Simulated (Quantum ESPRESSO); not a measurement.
# Electron bands of Sb

A single layer of Sb with a hexagonal cell, 1.6 Å from its lowest to its highest nuclei; a = 4.127 Å in the plane. The bands below were calculated in Quantum ESPRESSO with the PBE functional (a plane-wave cutoff of 1197 eV). Dots are the computed points. Zero is the top of the valence band.

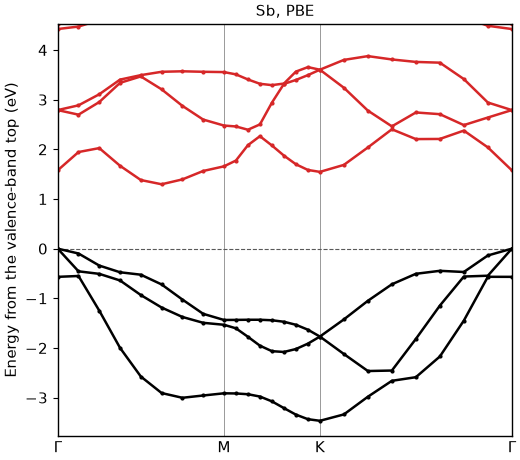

**Where on the path does the valence band peak?** At Γ.

**Where does the lowest empty state lie?** Between M and Γ (about 37 % of the way from M).

**Is the gap on this path direct, and how large is it?** Indirect, 1.30 eV; the smallest vertical gap is 1.58 eV.

Gaps from PBE tend to fall short of measured ones, often by a third or more. Spin–orbit coupling is left out.

Wall times in the study that this comes from, which may hold more runs than are used here (Quantum ESPRESSO's pw.x, PBE, Sb, 2 atoms, cutoff 88 Ry), all on 4 MPI ranks of Arm Neoverse V2, shared host:

| run | k-mesh | wall time |
| --- | --- | --- |
| SCF | 9×9×1 | 21 s |
| bands at fixed density | – | 12 s |

Each time is that of one step. Some steps read the files of earlier runs, which need not all be listed here.

[This study's Quantum ESPRESSO runs used version 7.5.]
